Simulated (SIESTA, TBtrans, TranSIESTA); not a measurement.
**Green-function transport: 4 layers of W in Li(100), on the host's in-plane sites**

Wanted: T(E) and the current-voltage curve of 4 layers of W in Li(100), on the host's in-plane sites. The current runs along the third cell vector; the first and last atoms are layers of the leads.

Method: PBEsol, numerical atomic orbitals (SZP), PseudoDojo norm-conserving files converted to PSML; Green functions with half-infinite leads, in the first sound run; inputs show where later runs differ, in SIESTA 5.4.2, TranSIESTA 5.4.2 and TBtrans 5.4.2.

## Step 1: Starting point

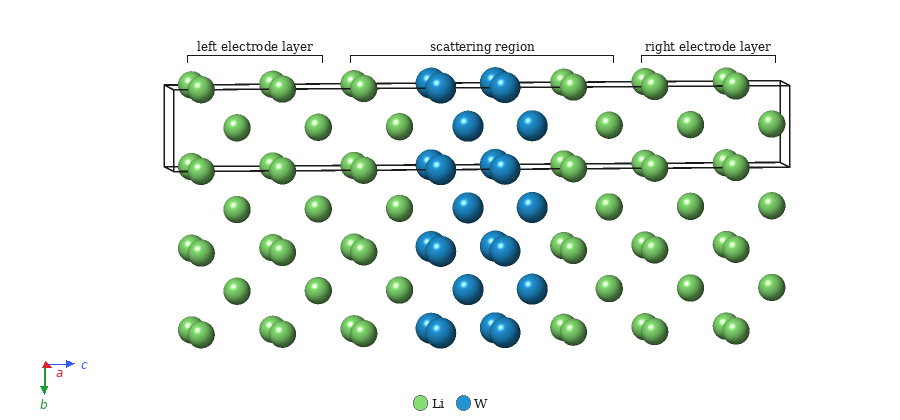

The cell as given, from the side, with the c axis across the page (lithium green, tungsten blue). 1×3×1 cells are drawn. Some periodic images of atoms are drawn too.

The cell holds 16 atoms: 12 Li and 4 W. Its edges and angles: a = 3.440 Å, b = 3.440 Å, c = 26.075 Å, α = 90.0°, β = 90.0°, γ = 90.0°. Regions: left electrode layer, 4 atoms (4 Li); scattering region, 8 atoms (4 Li and 4 W); right electrode layer, 4 atoms (4 Li). The structure's axis is c.

Structure file:

```xyz
16
Lattice="3.4400 0.0000 0.0000 0.0000 3.4400 0.0000 0.0000 0.0000 26.0749" Properties=species:S:1:pos:R:3 pbc="T T T"
Li    0.0000    0.0000    0.8600
Li    1.7200    1.7200    2.5800
Li    0.0000    0.0000    4.3000
Li    1.7200    1.7200    6.0200
Li    0.0000    0.0000    7.7400
Li    1.7200    1.7200    9.4600
W     0.0000    0.0000   10.9994
W     1.7200    1.7200   12.3581
W     0.0000    0.0000   13.7168
W     1.7200    1.7200   15.0756
Li    0.0000    0.0000   16.6149
Li    1.7200    1.7200   18.3349
Li    0.0000    0.0000   20.0549
Li    1.7200    1.7200   21.7749
Li    0.0000    0.0000   23.4949
Li    1.7200    1.7200   25.2149
```

## Step 2: The electrode

The half-infinite leads enter through self-energies, which come from the Hamiltonian of one bulk principal layer. This run also gives the lead's Fermi level, to which the junction is matched.

The input, ELEC.fdf:

```
SystemLabel ELEC
NumberOfAtoms 4
NumberOfSpecies 2
%block ChemicalSpeciesLabel
  1 3 Li
  2 74 W
%endblock ChemicalSpeciesLabel
LatticeConstant 1.0 Ang
%block LatticeVectors
  3.440000 0.000000 0.000000
  0.000000 3.440000 0.000000
  0.000000 0.000000 6.880000
%endblock LatticeVectors
AtomicCoordinatesFormat Ang
%block AtomicCoordinatesAndAtomicSpecies
  0.000000 0.000000 0.860000 1
  1.720000 1.720000 2.580000 1
  0.000000 0.000000 4.300000 1
  1.720000 1.720000 6.020000 1
%endblock AtomicCoordinatesAndAtomicSpecies
XC.Functional GGA
XC.Authors PBEsol
PAO.BasisSize SZP
PAO.EnergyShift 0.01 Ry
PAO.SplitNorm 0.15
Mesh.Cutoff 300 Ry
ElectronicTemperature 300 K
Spin non-polarized
MaxSCFIterations 200
SCF.MustConverge true
SCF.DM.Tolerance 0.0001
SCF.H.Tolerance 0.001 eV
SCF.Mixer.Method Pulay
SCF.Mixer.Weight 0.05
SCF.Mixer.History 10
WriteMullikenPop 1
PAO.Polarization.NonPerturbative true
%block kgrid.MonkhorstPack
  8 0 0 0.0
  0 8 0 0.0
  0 0 14 0.0
%endblock kgrid.MonkhorstPack
Diag.ParallelOverK true
TS.HS.Save true
TS.DE.Save true
```

Started as:

```bash
> OMP_NUM_THREADS=1 mpirun -n 4 siesta ELEC.fdf > main.lead.out
```

Output:

```text
[set-up: chosen lines alone; mixer, timer, moment and ruler lines and repeats of a warning are left out throughout]
                           *  WELCOME TO SIESTA  *
reinit: Reading from file ELEC.fdf
reinit: System Label: ELEC
Semicore shell(s) with  2 electrons included in the valence for Li
Semicore shell(s) with  8 electrons included in the valence for W
%block PAO.Basis                 # Define Basis set
# WARNING: This information might be incomplete!
Li                    3                    # Species label, number of l-shells
 n=1   0   1                         # n, l, Nzeta
   2.452
   1.000
 n=2   0   1                         # n, l, Nzeta
   8.986
   1.000
 n=2   1   1                         # n, l, Nzeta
   8.986
   1.000
W                     5                    # Species label, number of l-shells
 n=5   0   1                         # n, l, Nzeta
   2.777
   1.000
 n=6   0   1                         # n, l, Nzeta
   6.655
   1.000
 n=5   1   1                         # n, l, Nzeta
   3.293
   1.000
 n=6   1   1                         # n, l, Nzeta
   6.655
   1.000
 n=5   2   1                         # n, l, Nzeta
   5.635
   1.000
%endblock PAO.Basis
siesta: System type = bulk
initatomlists: Number of atoms, orbitals, and projectors:      4    20    32
redata: Spin configuration                          = none
redata: Mesh Cutoff                                 =   300.0000 Ry
redata: Max. number of SCF Iter                     =      200
Total number of electrons:    12.000000
siesta: k-grid: Number of k-points = 488
Attempting to read DM from file... Failed...
InitMesh: MESH = 36 x 36 x 72 = 93312
InitMesh: Mesh cutoff (required, used) =   300.000   302.684 Ry
[...]
iscf     Eharris(eV)        E_KS(eV)     FreeEng(eV)     dDmax    Ef(eV) dHmax(eV)
   scf:    1     -769.497257     -777.820649     -777.824732  0.925607 -6.076018  0.256978
   scf:    2     -777.820671     -777.820660     -777.824744  0.000112 -6.076875  0.243864
   scf:    3     -777.820839     -777.820751     -777.824851  0.002103 -6.092838  0.000197
   scf:    4     -777.820751     -777.820751     -777.824851  0.000019 -6.092976  0.000282
SCF Convergence by DM+H criterion
max |DM_out - DM_in|         :     0.0000187914
max |H_out - H_in|      (eV) :     0.0002819478
SCF cycle converged after 4 iterations
[...]
siesta: E_KS(eV) =             -777.8208
[...]
Max    0.000000    constrained
[...]
siesta: Final energy (eV):
siesta:  Band Struct. =    -445.920547
siesta:       Kinetic =     570.356607
siesta:       Hartree =     195.917996
siesta:         Edftu =       0.000000
siesta:       Eso     =       0.000000
siesta:    Ext. field =       0.000000
siesta:         Exch. =    -165.705707
siesta:         Corr. =     -11.190460
siesta:     Bulk bias =       0.000000
siesta:   Exch.-corr. =    -176.896167
siesta:  Ion-electron =   -1178.952716
siesta:       Ion-ion =    -188.246471
siesta:       Ekinion =       0.000000
siesta: D3 dispersion =       0.000000
siesta:         Total =    -777.820751
siesta:         Fermi =      -6.092976
[...]
WARNING: BASIS_ENTHALPY and BASIS_HARRIS_ENTHALPY files are deprecated. They will be removed in future releases.
[...]
Mulliken Atomic Populations:
Atom #   charge [q] valence [e]  Species
     1     0.000000    3.000000  Li
     2     0.000000    3.000000  Li
     3    -0.000000    3.000000  Li
     4    -0.000000    3.000000  Li
--------------------
 Total    -0.000000
[...]
Job completed
Job completed
```

Run time: 3.4 s. Hardware: 4 MPI ranks of Arm Neoverse V1, shared host; peak memory 0.69 GiB.

This step gave:

```yaml
free_energy: -777.8249 eV
fermi_energy: -6.093 eV
orbitals: 20
largest_coupling_past_the_next_principal_layer: 0.002235 eV
```

SIESTA lists orbital radii in bohr. The longest on the lead's atoms, 8.99 bohr, is 4.76 Å, so two such orbitals overlap up to 9.51 Å; the nearest atoms of layers two apart are 8.94 Å apart. The projectors of the pseudopotentials let the Hamiltonian reach a little farther than the overlap.

A principal layer may touch only the next one. The stored Hamiltonian's elements past the next layer are 0.0022 eV at most, small enough to leave out.

## Step 3: Self-consistent junction, 0 V, case first run

This step: PBEsol, numerical atomic orbitals (SZP), PseudoDojo norm-conserving files converted to PSML; open system by non-equilibrium Green functions (TranSIESTA 5.4.2).

Now the junction itself. A periodic cycle gives a start, then the density is found from Green functions with open boundaries, summed on a complex contour that starts below the deepest valence shell.

The input, DEV.fdf:

```
SystemLabel DEV
NumberOfAtoms 16
NumberOfSpecies 2
%block ChemicalSpeciesLabel
  1 3 Li
  2 74 W
%endblock ChemicalSpeciesLabel
LatticeConstant 1.0 Ang
%block LatticeVectors
  3.440000 0.000000 0.000000
  0.000000 3.440000 0.000000
  0.000000 0.000000 26.074936
%endblock LatticeVectors
AtomicCoordinatesFormat Ang
%block AtomicCoordinatesAndAtomicSpecies
  0.000000 0.000000 0.860000 1
  1.720000 1.720000 2.580000 1
  0.000000 0.000000 4.300000 1
  1.720000 1.720000 6.020000 1
  0.000000 0.000000 7.740000 1
  1.720000 1.720000 9.460000 1
  0.000000 0.000000 10.999367 2
  1.720000 1.720000 12.358101 2
  0.000000 0.000000 13.716835 2
  1.720000 1.720000 15.075569 2
  0.000000 0.000000 16.614936 1
  1.720000 1.720000 18.334936 1
  0.000000 0.000000 20.054936 1
  1.720000 1.720000 21.774936 1
  0.000000 0.000000 23.494936 1
  1.720000 1.720000 25.214936 1
%endblock AtomicCoordinatesAndAtomicSpecies
XC.Functional GGA
XC.Authors PBEsol
PAO.BasisSize SZP
PAO.EnergyShift 0.01 Ry
PAO.SplitNorm 0.15
Mesh.Cutoff 300 Ry
ElectronicTemperature 300 K
Spin non-polarized
MaxSCFIterations 200
SCF.MustConverge true
SCF.DM.Tolerance 0.002
SCF.H.Tolerance 0.03 eV
TS.SCF.DM.Tolerance 0.0001
TS.SCF.H.Tolerance 2.205e-04 Ry
SCF.Mixer.Method Pulay
SCF.Mixer.Weight 0.05
SCF.Mixer.History 10
WriteMullikenPop 1
PAO.Polarization.NonPerturbative true
%block kgrid.MonkhorstPack
  8 0 0 0.0
  0 8 0 0.0
  0 0 2 0.0
%endblock kgrid.MonkhorstPack
%block TS.Elecs
  Left
  Right
%endblock TS.Elecs
%block TS.Elec.Left
  HS ELEC.TSHS
  DM-init bulk
  chemical-potential Left
  semi-inf-direction -A3
  electrode-position 1
  bulk true
  Eta 0.0001 eV
  Out-of-core true
  tbt.Out-of-core false
%endblock TS.Elec.Left
%block TS.Elec.Right
  HS ELEC.TSHS
  DM-init bulk
  chemical-potential Right
  semi-inf-direction +A3
  electrode-position end -1
  bulk true
  Eta 0.0001 eV
  Out-of-core true
  tbt.Out-of-core false
%endblock TS.Elec.Right
%block TS.ChemPots
  Left
  Right
%endblock TS.ChemPots
%block TS.ChemPot.Left
  mu V/2
  contour.eq
    begin
      C-Left
      T-Left
    end
%endblock TS.ChemPot.Left
%block TS.Contour.C-Left
  part circle
  from -100.0 eV + V/2 to -10 kT + V/2
  points 40
  method g-legendre
%endblock TS.Contour.C-Left
%block TS.Contour.T-Left
  part tail
  from prev to inf
  points 10
  method g-fermi
%endblock TS.Contour.T-Left
%block TS.ChemPot.Right
  mu -V/2
  contour.eq
    begin
      C-Right
      T-Right
    end
%endblock TS.ChemPot.Right
%block TS.Contour.C-Right
  part circle
  from -100.0 eV - V/2 to -10 kT - V/2
  points 40
  method g-legendre
%endblock TS.Contour.C-Right
%block TS.Contour.T-Right
  part tail
  from prev to inf
  points 10
  method g-fermi
%endblock TS.Contour.T-Right
TS.Elecs.Neglect.Principal true
TS.Contours.Eq.Pole 2.5 eV
%block TS.Contours.nEq
  neq
%endblock TS.Contours.nEq
%block TS.Contour.nEq.neq
  part line
  from -|V|/2 - 5 kT to |V|/2 + 5 kT
  delta 0.02 eV
  method mid-rule
%endblock TS.Contour.nEq.neq
Diag.ParallelOverK true
SaveElectrostaticPotential true
DM.UseSaveDM true
SolutionMethod transiesta
TS.Voltage 0 eV
TS.SCF.dQ.Converge false
TS.Contours.nEq.Eta 0.005 eV
```

Started as:

```bash
> OMP_NUM_THREADS=1 mpirun -n 4 siesta DEV.fdf > main.scf0.out
```

Output:

```text
[set-up: chosen lines alone; mixer, timer, moment and ruler lines and repeats of a warning are left out throughout]
                           *  WELCOME TO SIESTA  *
reinit: Reading from file DEV.fdf
reinit: System Label: DEV
Semicore shell(s) with  2 electrons included in the valence for Li
Semicore shell(s) with  8 electrons included in the valence for W
# WARNING: This information might be incomplete!
siesta: System type = bulk
initatomlists: Number of atoms, orbitals, and projectors:     16   112   224
redata: Spin configuration                          = none
redata: Mesh Cutoff                                 =   300.0000 Ry
redata: Max. number of SCF Iter                     =      200
Total number of electrons:    92.000000
siesta: k-grid: Number of k-points = 77
Electrode: Left has very few k-points in the semi-infinite direction, at least 20 is recommended.
ts: Voltage                                         =    0.0000 Volts
ts: Electronic temperature                          =  300.000000 K
ts: Solution method                                 =    BTD
ts:           >> Electrodes <<
ts: >> Left
ts:   Semi-infinite direction for electrode         = negative wrt. E3
ts:   Chemical shift                                =    0.000000 eV
ts:   Electronic temperature                        =  300.000000 K
ts:   Bulk H, S in electrode region                 =    T
ts: >> Right
ts:   Semi-infinite direction for electrode         = positive wrt. E3
ts:   Chemical shift                                =    0.000000 eV
ts:   Electronic temperature                        =  300.000000 K
ts:   Bulk H, S in electrode region                 =    T
ts:            >> Residual contour <<
ts:    Number of poles                              =   16
ts:          >> Equilibrium contour <<
 Left principal cell is extending out with 64 elements:
    Atom 4 connects with atom 1
    Orbital 19 connects with orbital 4
    Hamiltonian value: |H(19,1984)|@R=2 =  0.228E-02 eV
    Overlap          :  S(19,1984)|@R=2 = -0.667E-05
 Right principal cell is extending out with 64 elements:
    Atom 1 connects with atom 4
    Orbital 4 connects with orbital 19
    Hamiltonian value: |H(4,2959)|@R=-2 =  0.228E-02 eV
    Overlap          :  S(4,2959)|@R=-2 = -0.667E-05
Attempting to read DM, EDM from TSDE file... Failed...
Attempting to read DM from file... Failed...
transiesta: Initialization run using siesta
InitMesh: MESH = 36 x 36 x 288 = 373248
InitMesh: Mesh cutoff (required, used) =   300.000   302.684 Ry
[...]
iscf     Eharris(eV)        E_KS(eV)     FreeEng(eV)     dDmax    Ef(eV) dHmax(eV)
   scf:    1    -7487.534079    -9563.963005    -9563.980435  1.823984 -4.662622390.766685
   scf:    2    -1827.938979    -8573.862383    -8573.872208  1.528517-18.514542566.608328
   scf:    3   -10778.671123    -9890.671290    -9890.679991  1.359750 -8.923797329.168553
   scf:    4    -9423.747837    -9665.032736    -9665.043460  0.056582 -9.782956379.411318
   scf:    5   -10879.191872   -10450.950214   -10450.966510  0.260195 -6.822259136.368621
   scf:    6   -10616.732698   -10559.777610   -10559.791205  0.097097 -6.124176 45.424825
   scf:    7   -10579.644075   -10576.817270   -10576.833300  0.055064 -5.908464  5.403321
   scf:    8   -10533.861933   -10564.122343   -10564.141744  0.112232 -6.740070 42.359058
   scf:    9   -10551.466911   -10560.072180   -10560.098033  0.056558 -6.642535 56.486134
   scf:   10   -10311.707137   -10512.109804   -10512.131519  0.184915 -5.432229106.764378
   scf:   11   -10482.541383   -10557.762488   -10557.775411  0.114402 -6.671483 41.909973
   scf:   12   -10362.357505   -10490.756857   -10490.779524  0.155805 -6.934342116.724595
   scf:   13   -10581.699509   -10578.854126   -10578.875048  0.121055 -6.052064  2.181433
   scf:   14   -10577.849347   -10578.640010   -10578.658447  0.008132 -6.058212  7.687837
   scf:   15   -10577.878628   -10578.288236   -10578.306493  0.002688 -6.021825 10.485316
   scf:   16   -10568.994117   -10576.465345   -10576.488507  0.034322 -6.181282 20.276377
   scf:   17   -10577.592606   -10578.985988   -10579.003632  0.030313 -6.069508  4.809213
   scf:   18   -10579.160517   -10579.113441   -10579.131727  0.006201 -6.091112  1.003613
   scf:   19   -10578.936184   -10579.070410   -10579.089556  0.004892 -6.107085  2.935330
   scf:   20   -10579.091888   -10579.116686   -10579.135526  0.002819 -6.075240  0.677981
   scf:   21   -10579.119160   -10579.120897   -10579.139557  0.000970 -6.091658  0.178318
   scf:   22   -10579.121174   -10579.121054   -10579.139688  0.000694 -6.096820  0.119524
   scf:   23   -10579.121143   -10579.121178   -10579.139807  0.000191 -6.096515  0.039258
   scf:   24   -10579.120990   -10579.121126   -10579.139789  0.000150 -6.097459  0.056273
[... further lines left out ...]
ts-q:    67.453    11.397     0.503    11.397     0.497 -0.151E+00
ts-scf:    6   -10716.326370   -10720.402763   -10720.402763  0.020503 -6.097981  3.069302
ts-q:    67.473    11.397     0.549    11.397     0.549 -0.322E-01
ts-scf:    7   -10723.525605   -10722.001915   -10722.001915  0.009801 -6.097981  1.358145
ts-q:    67.476    11.397     0.560    11.397     0.559 -0.823E-02
ts-scf:    8   -10722.636400   -10722.319871   -10722.319871  0.002635 -6.097981  0.718488
ts-q:    67.473    11.397     0.584    11.397     0.583  0.364E-01
ts-scf:    9   -10723.289770   -10722.828838   -10722.828838  0.007693 -6.097981  1.553746
ts-q:    67.481    11.397     0.575    11.397     0.576  0.282E-01
ts-scf:   10   -10722.515833   -10722.685403   -10722.685403  0.003374 -6.097981  0.245868
ts-q:    67.485    11.397     0.552    11.397     0.548 -0.187E-01
ts-scf:   11   -10721.121625   -10721.931680   -10721.931680  0.005532 -6.097981  1.536735
ts-q:    67.461    11.397     0.551    11.397     0.550 -0.413E-01
ts-scf:   12   -10721.720154   -10721.833417   -10721.833417  0.001509 -6.097981  0.678873
ts-q:    67.464    11.397     0.557    11.397     0.556 -0.269E-01
ts-scf:   13   -10722.178643   -10722.003445   -10722.003445  0.001051 -6.097981  0.499216
ts-q:    67.473    11.397     0.567    11.397     0.567  0.300E-02
ts-scf:   14   -10722.719633   -10722.357992   -10722.357992  0.002519 -6.097981  0.065314
ts-q:    67.478    11.397     0.571    11.397     0.571  0.171E-01
ts-scf:   15   -10722.677296   -10722.515051   -10722.515051  0.001135 -6.097981  0.099209
ts-q:    67.475    11.397     0.568    11.397     0.568  0.809E-02
ts-scf:   16   -10722.332735   -10722.426198   -10722.426198  0.000765 -6.097981  0.015459
ts-q:    67.475    11.397     0.569    11.397     0.569  0.894E-02
ts-scf:   17   -10722.446641   -10722.436230   -10722.436230  0.000077 -6.097981  0.000876
SCF Convergence by DM+H criterion
max |DM_out - DM_in|         :     0.0000765255
max |H_out - H_in|      (eV) :     0.0008763169
     Q(TS) - Q(dev)          :     0.0089430186
SCF cycle converged after 17 iterations
[...]
siesta: E_KS(eV) =           -10578.9961
[...]
Max    3.378673    constrained
[...]
Max    3.378673    constrained
[...]
transiesta: Charge distribution, target =     92.00000
Total charge                  [Q]  :     92.00894
Device                        [D]  :     67.47501
Left                          [E1] :    11.39651
Left                 / device [C1] :     0.56872
Right                         [E2] :    11.39651
Right                / device [C2] :     0.56871
Other                         [O]  :      0.60349
Excess charge                [dQ]  :  8.94302E-03
[...]
siesta: Final energy (eV):
siesta:  Band Struct. =   -3247.638831
siesta:       Kinetic =    3910.854194
siesta:       Hartree =   23635.020045
siesta:         Edftu =       0.000000
siesta:       Eso     =       0.000000
siesta:    Ext. field =       0.000000
siesta:         Exch. =   -2152.968674
siesta:         Corr. =    -162.839465
siesta:     Bulk bias =       0.000000
siesta:   Exch.-corr. =   -2315.808139
siesta:  Ion-electron =  -52508.577106
siesta:       Ion-ion =   16699.514876
siesta:       Ekinion =       0.000000
siesta: D3 dispersion =       0.000000
siesta:         Total =  -10578.996130
ts:         E-dN  =       0.000000
ts:     Band Stru =   -2354.587006
ts:       Kinetic =    2771.759528
ts:      Ion-elec =  -51512.922541
ts:         Total =  -10722.436230
siesta:         Fermi =      -6.097981
siesta: Atomic forces (eV/Ang):
siesta:      1    0.000000   -0.000000   -0.005637
siesta:      2   -0.000000    0.000000    0.032068
siesta:      3    0.000000   -0.000000    0.029476
siesta:      4   -0.000000    0.000000   -0.205075
siesta:      5   -0.000000   -0.000000    0.414186
siesta:      6    0.000000    0.000000    0.113185
siesta:      7   -0.000000   -0.000000    1.067854
siesta:      8    0.000000    0.000000   -3.378659
siesta:      9    0.000000    0.000000    3.378673
siesta:     10   -0.000000   -0.000000   -1.067851
siesta:     11    0.000000    0.000000   -0.113185
siesta:     12   -0.000000   -0.000000   -0.414194
siesta:     13   -0.000000    0.000000    0.205076
siesta:     14    0.000000   -0.000000   -0.029462
siesta:     15   -0.000000    0.000000   -0.032077
siesta:     16    0.000000   -0.000000    0.005620
siesta: ----------------------------------------
siesta:    Tot   -0.000000   -0.000000   -0.000000
[...]
WARNING: BASIS_ENTHALPY and BASIS_HARRIS_ENTHALPY files are deprecated. They will be removed in future releases.
[...]
Mulliken Atomic Populations:
Atom #   charge [q] valence [e]  Species
     1     0.000095    2.999905  Li
     2    -0.001625    3.001625  Li
     3     0.004790    2.995210  Li
     4     0.014127    2.985873  Li
     5     0.031320    2.968680  Li
     6    -0.340636    3.340636  Li
     7     0.269852   13.730148  W
     8     0.017601   13.982399  W
     9     0.017604   13.982396  W
    10     0.269857   13.730143  W
    11    -0.340642    3.340642  Li
    12     0.031326    2.968674  Li
    13     0.014130    2.985870  Li
    14     0.004791    2.995209  Li
    15    -0.001625    3.001625  Li
    16     0.000095    2.999905  Li
--------------------
 Total    -0.008943
[...]
Job completed
Job completed
```

It took 52 s on 4 MPI ranks; peak memory 0.89 GiB.

This step gave:

```yaml
orbitals: 112
excess_charge_of_the_open_region: 0.00894 e
```

The open region is not held to a fixed charge; it ends 0.0089 electron over neutrality, which is small. The largest force on an atom between the electrode layers and over 3 Å from them is 3.4 eV/Å, so this geometry lies far from its minimum at this level.

(Part 1 of 5 ends here.)

[Logs are printed without paths, hosts, clocks, repeated set-up lines and the standing remarks that a program may print on its own settings, such as how far it seeks lower states.]

[Hosts, paths, dates, database ids (printed as entryN), source tags and the programs' standing remarks are cut or masked in the printed files.]

[The hand estimate by Mott's formula is printed only where it lies within 25 % of the full integral.]
